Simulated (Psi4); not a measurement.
**Excited-state calculation of SiH2OF2**

System: SiH2OF2, SMILES O[SiH](F)F.
Method: TDA (PBE0)/def2-TZVPD, RKS (Psi4 1.11).

The geometry comes from this level: PBE0-D4/def2-TZVP.

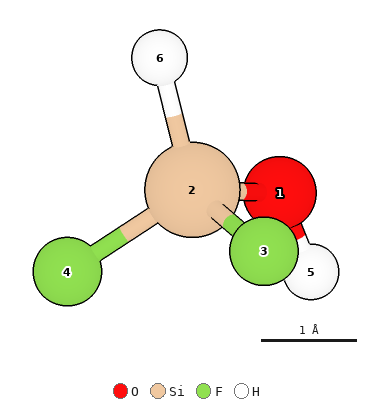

*The input geometry (ball-and-stick view, seen at a tilt; atoms are numbered from 1 in the order of the input).*

Bond lengths as drawn: F–Si 1.58 Å, H–O 0.96 Å, H–Si 1.46 Å and O–Si 1.61 Å.

Input file (job.in):
```python
memory 1.6 GB

molecule molecule1 {
  0 1
  O      0.027700     1.137900    -0.556400
  Si     0.121400    -0.236200     0.285200
  F      0.731800    -1.405100    -0.592400
  F     -1.315500    -0.739700     0.722100
  H     -0.477400     1.183000    -1.369500
  H      0.954100    -0.003800     1.464900
  units angstrom
  symmetry c1
}

set {
  basis def2-TZVPD
  reference rks
  puream true
  scf_type df
  dft_radial_points 99
  dft_spherical_points 590
  save_jk true
}

from psi4.driver.procrouting.response.scf_response import tdscf_excitations
e_tot, wfn = energy('pbe0', return_wfn=True)
states = tdscf_excitations(wfn, states=3, tda=True)
```

Hardware: 1 thread of Intel Xeon @ 2.50GHz (Skylake/Cascade Lake), 16 GiB of memory available, shared host.

Launched with:
```bash
psi4 -n 1 job.in job.out
```

The program's output:
```
Psi4 1.11 release

   => Loading Basis Set <=

    Name: DEF2-TZVPD
    Role: ORBITAL
    Keyword: BASIS

         ---------------------------------------------------------
                                   SCF
                              RKS Reference
                        1 Threads,   1525 MiB Core
         ---------------------------------------------------------

  ==> Geometry <==

    Molecular point group: c1
    Full point group: C1

    Geometry (in Angstrom), charge = 0, multiplicity = 1:

       Center              X                  Y                   Z               Mass
    ------------   -----------------  -----------------  -----------------  -----------------
         O            0.108304111898     1.470901350789    -0.575923749077    15.994914619570
         SI           0.202004111898     0.096801350789     0.265676250923    27.976926534650
         F            0.812404111898    -1.072098649211    -0.611923749077    18.998403162730
         F           -1.234895888102    -0.406698649211     0.702576250923    18.998403162730
         H           -0.396795888102     1.516001350789    -1.389023749077     1.007825032230
         H            1.034704111898     0.329201350789     1.445376250923     1.007825032230

  Running in c1 symmetry.

  Rotational constants: A =      0.23987  B =      0.22862  C =      0.13559 [cm^-1]
  Rotational constants: A =   7191.16528  B =   6853.78269  C =   4064.84234 [MHz]
  Nuclear repulsion =  188.413949648360358

  Charge       = 0
  Multiplicity = 1
  Electrons    = 42
  Nalpha       = 21
  Nbeta        = 21

  ==> Algorithm <==

  SCF Algorithm Type is DF.
  DIIS enabled.
  MOM disabled.
  Fractional occupation disabled.
  Guess Type is SAD.
  Energy threshold   = 1.00e-06
  Density threshold  = 1.00e-06
  Integral threshold = 1.00e-12

  ==> Primary Basis <==

  Basis Set: DEF2-TZVPD
    Blend: DEF2-TZVPD
    Number of shells: 67
    Number of basis functions: 181
    Number of Cartesian functions: 205
    Spherical Harmonics?: true
    Max angular momentum: 3

  ==> DFT Potential <==

   => LibXC <=

    Version 7.1.2

   => Composite Functional: PBE0 <=

    PBE0 Hyb-GGA Exchange-Correlation Functional

    Deriv               =              1
    GGA                 =           TRUE
    Meta                =          FALSE

    Exchange Hybrid     =           TRUE
    MP2 Hybrid          =          FALSE

   => Exchange Functionals <=

    0.7500   Perdew, Burke & Ernzerhof

   => Exact (HF) Exchange <=

    0.2500               HF

   => Correlation Functionals <=

    1.0000   Perdew, Burke & Ernzerhof

   => LibXC Density Thresholds  <==

    XC_HYB_GGA_XC_PBEH:  1.00E-15

   => Molecular Quadrature <=

    Radial Scheme          =       TREUTLER
    Pruning Scheme         =           NONE
    Nuclear Scheme         =       TREUTLER

    Blocking Scheme        =         OCTREE
    BS radius alpha        =              1
    Pruning alpha          =              1
    Radial Points          =             99
    Spherical Points       =            590
    Total Points           =         338227
    Total Blocks           =           2483
    Max Points             =            256
    Max Functions          =            177
    Weights Tolerance      =       1.00E-15

   => Loading Basis Set <=

    Name: (DEF2-TZVPD AUX)
    Role: JKFIT
    Keyword: DF_BASIS_SCF

  ==> Integral Setup <==

  DFHelper Memory: AOs need 0.103 GiB; user supplied 0.103 GiB.
  SCF_SUBTYPE=INCORE selected. In-core MEM_DF algorithm will be used.
  Using in-core AOs.

  ==> MemDFJK: Density-Fitted J/K Matrices <==

    J tasked:                   Yes
    K tasked:                   Yes
    wK tasked:                   No
    Memory [MiB]:               105
    Algorithm:                 Core
    Schwarz Cutoff:           1E-12
    Mask sparsity (%):       1.5079
    Fitting Condition:        1E-10

   => Auxiliary Basis Set <=

  Basis Set: (DEF2-TZVPD AUX)
    Blend: DEF2-UNIVERSAL-JKFIT
    Number of shells: 125
    Number of basis functions: 395
    Number of Cartesian functions: 474
    Spherical Harmonics?: true
    Max angular momentum: 4

  Cached 50.0% of DFT collocation blocks in 0.677 [GiB].

  Minimum eigenvalue in the overlap matrix is 2.4588707448E-04.
  Reciprocal condition number of the overlap matrix is 2.7683329575E-05.
    Using symmetric orthogonalization.

  ==> Pre-Iterations <==

  SCF Guess: Superposition of Atomic Densities via on-the-fly atomic UHF (no occupation information).

   -------------------------
    Irrep   Nso     Nmo
   -------------------------
     A        181     181
   -------------------------
    Total     181     181
   -------------------------

  ==> Iterations <==

                           Total Energy        Delta E     RMS |[F,P]|

   @DF-RKS iter SAD:  -564.93342305998942   -5.64933e+02   0.00000e+00
   @DF-RKS iter   1:  -565.32660077108494   -3.93178e-01   4.61822e-03 ADIIS/DIIS
   @DF-RKS iter   2:  -565.06536129247911    2.61239e-01   6.55789e-03 ADIIS/DIIS
   @DF-RKS iter   3:  -565.53819091473019   -4.72830e-01   5.51262e-04 ADIIS/DIIS
   @DF-RKS iter   4:  -565.54078348475116   -2.59257e-03   2.57917e-04 ADIIS/DIIS
   @DF-RKS iter   5:  -565.54135514650602   -5.71662e-04   7.35166e-05 DIIS
   @DF-RKS iter   6:  -565.54140646374094   -5.13172e-05   8.20760e-06 DIIS
   @DF-RKS iter   7:  -565.54140734414000   -8.80399e-07   1.18165e-06 DIIS
   @DF-RKS iter   8:  -565.54140736262423   -1.84842e-08   1.72261e-07 DIIS
  Energy and wave function converged.

  ==> Post-Iterations <==

   Electrons on quadrature grid:
      Ntotal   =   42.0000020590 ; deviation = 2.059e-06

    Orbital Energies [Eh]
    ---------------------

    Doubly Occupied:

       1A    -66.324817     2A    -24.777756     3A    -24.777727
       4A    -19.239964     5A     -5.397323     6A     -3.733063
       7A     -3.732444     8A     -3.730014     9A     -1.247616
      10A     -1.227694    11A     -1.067089    12A     -0.623492
      13A     -0.558376    14A     -0.525535    15A     -0.502914
      16A     -0.485737    17A     -0.464885    18A     -0.449515
      19A     -0.411958    20A     -0.398779    21A     -0.382790

    Virtual:

      22A     -0.006169    23A      0.027419    24A      0.032194
      25A      0.045016    26A      0.073758    27A      0.082053
      28A      0.084785    29A      0.099941    30A      0.115412
      31A      0.117525    32A      0.121291    33A      0.149493
      34A      0.162009    35A      0.176021    36A      0.178061
      37A      0.185038    38A      0.186528    39A      0.192258
      40A      0.195992    41A      0.207233    42A      0.221374
      43A      0.263162    44A      0.278183    45A      0.299293
      46A      0.307323    47A      0.314856    48A      0.334335
      49A      0.353955    50A      0.361520    51A      0.361782
      52A      0.368714    53A      0.389256    54A      0.407355
      55A      0.408507    56A      0.438369    57A      0.480990
      58A      0.492236    59A      0.505400    60A      0.529096
      61A      0.539979    62A      0.568396    63A      0.578997
      64A      0.602251    65A      0.633552    66A      0.634861
      67A      0.641859    68A      0.649824    69A      0.673091
      70A      0.702925    71A      0.703059    72A      0.718301
      73A      0.732733    74A      0.747673    75A      0.780813
      76A      0.837010    77A      0.850602    78A      0.892197
      79A      0.939293    80A      0.968618    81A      0.984417
      82A      1.013513    83A      1.017056    84A      1.041075
      85A      1.068984    86A      1.089043    87A      1.115263
      88A      1.118099    89A      1.129932    90A      1.183259
      91A      1.193065    92A      1.289787    93A      1.335352
      94A      1.379104    95A      1.391649    96A      1.405189
      97A      1.414919    98A      1.495023    99A      1.501572
     100A      1.565922   101A      1.606123   102A      1.650365
     103A      1.737319   104A      1.836627   105A      1.869811
     106A      1.895886   107A      2.015841   108A      2.043680
     109A      2.074458   110A      2.160683   111A      2.190896
     112A      2.282595   113A      2.296103   114A      2.339657
     115A      2.348306   116A      2.376344   117A      2.466731
     118A      2.519483   119A      2.575942   120A      2.594177
     121A      2.650731   122A      2.710269   123A      2.759519
     124A      2.864704   125A      2.888497   126A      2.930082
     127A      3.011904   128A      3.094365   129A      3.455863
     130A      3.465393   131A      3.510645   132A      3.518225
     133A      3.649434   134A      3.868148   135A      3.936251
     136A      3.941093   137A      4.259886   138A      4.453164
     139A      5.151900   140A      5.172733   141A      5.264918
     142A      5.283728   143A      5.437133   144A      5.478007
     145A      6.245977   146A      6.367618   147A      6.441113
     148A      6.500700   149A      6.530616   150A      6.606380
     151A      6.686564   152A      6.862337   153A      6.866973
     154A      6.870520   155A      6.872747   156A      6.875935
     157A      6.878119   158A      6.901383   159A      6.927664
     160A      6.935520   161A      6.991858   162A      7.004958
     163A      7.016530   164A      7.024677   165A      7.113293
     166A      7.348415   167A      7.366463   168A      8.474318
     169A      8.490982   170A      8.494169   171A      8.525840
     172A      8.618630   173A      8.649848   174A      8.661279
     175A      8.736870   176A      8.807998   177A      8.953961
     178A     12.197471   179A     43.908021   180A     57.221580
     181A     57.446111

    Final Occupation by Irrep:
              A
    DOCC [    21 ]
    NA   [    21 ]
    NB   [    21 ]

  @DF-RKS Final Energy:  -565.54140736262423

   => Energetics <=

    Nuclear Repulsion Energy =            188.4139496483603580
    One-Electron Energy =               -1160.3714420618027816
    Two-Electron Energy =                 445.0080147109894710
    DFT Exchange-Correlation Energy =     -38.5919296601713668
    Empirical Dispersion Energy =           0.0000000000000000
    VV10 Nonlocal Energy =                  0.0000000000000000
    Total Energy =                       -565.5414073626242271

Computation Completed

Properties will be evaluated at   0.000000,   0.000000,   0.000000 [a0]

Properties computed using the SCF density matrix

 Multipole Moments:

 ------------------------------------------------------------------------------------
     Multipole            Electronic (a.u.)      Nuclear  (a.u.)        Total (a.u.)
 ------------------------------------------------------------------------------------

 L = 1.  Multiply by 2.5417464519 to convert [e a0] to [Debye]
 Dipole X            :         -1.0470582            1.0015033           -0.0455549
 Dipole Y            :         -2.7638112            3.1340290            0.3702179
 Dipole Z            :         -0.2310889           -0.0296639           -0.2607528
 Magnitude           :                                                    0.4551138

 ------------------------------------------------------------------------------------

	total time  =         24 seconds =       0.40 minutes

******************************************************************************************
**********                               WARNING                                **********
**********       The names of excited state variables changed between 1.5       **********
**********     and 1.6. For a quick solution, remove the symmetry specifier     **********
**********   from the variable name. For full details, see 'Notes on Psivars'   **********
**********                        in the documentation.                         **********
******************************************************************************************

         ---------------------------------------------------------
                         TDSCF excitation energies
         ---------------------------------------------------------

  ==> Options <==

     Residual threshold  : 1.0000e-04
     Initial guess       : denominators
     Reference           : RHF
     Solver type         : TDA (Davidson)

  ==> Requested Excitations <==

      3 singlet states with A symmetry

  ==> Seeking the lowest 3 singlet states with A symmetry

                         Generalized Davidson Solver

  ==> Options <==

    Max number of iterations        = 60
    Eigenvector tolerance           = 1.0000e-04
    Max number of expansion vectors = 600

  => Iterations <=
                           Max[D[value]]     Max[|R|]   # vectors
  DavidsonSolver iter   1:   3.60578e-01  5.13384e-02     12
  DavidsonSolver iter   2:   2.84510e-03  2.50535e-02     15
  DavidsonSolver iter   3:   6.49276e-04  6.98614e-03     18
  DavidsonSolver iter   4:   3.24121e-05  1.21790e-03     21
  DavidsonSolver iter   5:   2.19714e-06  3.41024e-04     24
  DavidsonSolver iter   6:   1.37252e-07  8.78575e-05     27      Converged

******************************************************************************************
**********                               WARNING                                **********
**********  Length-gauge rotatory strengths are **NOT** gauge-origin invariant  **********
******************************************************************************************

                                    Excitation Energy         Total Energy        Oscillator Strength             Rotatory Strength
     #   Sym: GS->ES (Trans)        au              eV              au          au (length)    au (velocity)    au (length)    au (velocity)
    ---- -------------------- --------------- --------------- --------------- --------------- --------------- --------------- ---------------
     1        A->A (1 A)       0.31891         8.67812        -565.22249       0.0344          0.0322         -0.0001         -0.0000
     2        A->A (1 A)       0.34878         9.49078        -565.19263       0.0411          0.0396         -0.0001         -0.0001
     3        A->A (1 A)       0.35813         9.74533        -565.18327       0.0864          0.0452          0.0001          0.0000

Contributing excitations
Only contributions with abs(coeff) > 1.00e-01 will be printed:

Excited State    1 (1 A):   0.31891 au   142.87 nm f = 0.0344
  Sums of squares: Xssq =  1.000000e+00
     21a  ->  22a     0.985011 (97.025%)

Excited State    2 (1 A):   0.34878 au   130.64 nm f = 0.0411
  Sums of squares: Xssq =  1.000000e+00
     19a  ->  22a    -0.909815 (82.776%)
     19a  ->  23a    -0.109554 ( 1.200%)
     20a  ->  22a     0.339841 (11.549%)
     21a  ->  24a    -0.144111 ( 2.077%)

Excited State    3 (1 A):   0.35813 au   127.22 nm f = 0.0864
  Sums of squares: Xssq =  1.000000e+00
     19a  ->  22a     0.347404 (12.069%)
     20a  ->  22a     0.918907 (84.439%)
     21a  ->  24a    -0.110935 ( 1.231%)

******************************************************************************************
**********                               WARNING                                **********
**********       The names of excited state variables changed between 1.5       **********
**********     and 1.6. For a quick solution, remove the symmetry specifier     **********
**********   from the variable name. For full details, see 'Notes on Psivars'   **********
**********                        in the documentation.                         **********
******************************************************************************************

    Psi4 run time: 0:01:16.86
```

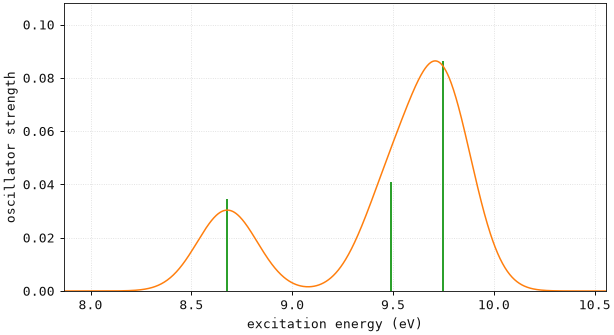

*Computed excitations as sticks (degenerate states added up, dark ones marked on the axis), with a Gaussian envelope of 0.35 eV full width at half maximum, scaled to the tallest.*

Of the 3 states the lowest lies at 8.68 eV (f = 0.034); the strongest line is at 9.75 eV, or 127 nm (f = 0.086).

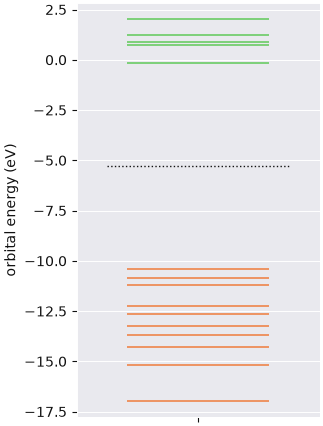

*Orbital energies near the frontier; the dotted line parts filled from empty levels, and levels within 0.02 eV of each other stand side by side.*

Highest filled −10.42 eV, lowest empty −0.17 eV, 10.25 eV apart.

Key numbers:

| quantity | value |
| --- | --- |
| outcome | converged |
| total energy | −565.541407 hartree |
| basis functions | 181 |
| HOMO | −10.42 eV |
| LUMO | −0.17 eV |
| dipole moment | 1.16 D |
| lowest excitation | 8.68 eV |
| wall time | 79 s |
| peak memory | 1 GiB |
